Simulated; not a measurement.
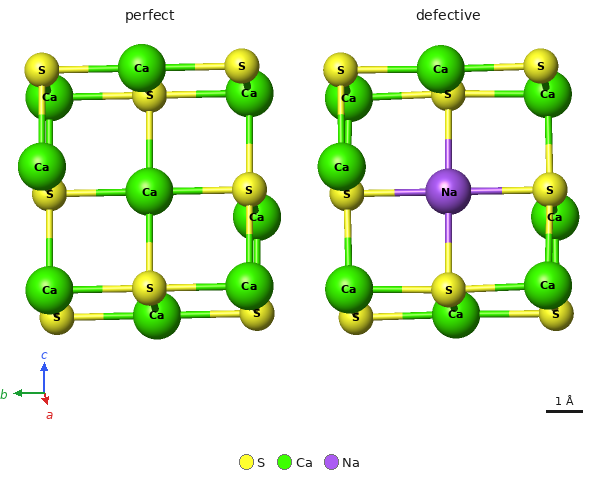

Left: perfect CaS. Right: the same region with one point defect, after relaxing the atoms in a supercell of 64 sites. Style: ball-and-stick. Shown: the atoms within 5.4 Å of one point, in a slice 5.0 Å thick across the line of sight, from a free direction.

Theory: DFT, HSE06, PAW, plane waves. Settings: plane-wave cutoff 420 eV; k-point mesh 1 × 1 × 1; mesh shifted by (0.25, 0.25, 0.25); collinear spin. Fermi-Dirac smearing of 0.01 eV. The axes drawn are those of the host's conventional cell.

> What kind of defect was made?

A calcium atom is replaced by sodium.

The charge state of the cell is 0.

> What does the relaxation do around it?

In the host the Ca atom has 6 S at 2.82 Å; the Na atom ends with 6 S at 2.86 Å. Of the host's atoms, a sulfur atom moves furthest from its site, by 0.05 Å.

The HSE06 relaxation behind this (64 atoms in its input) took 2.6 min (wall time) on one NVIDIA GB300 GPU, with 8 threads of Arm Neoverse V2. The machine was shared, so the time is rough. The program was a development build.
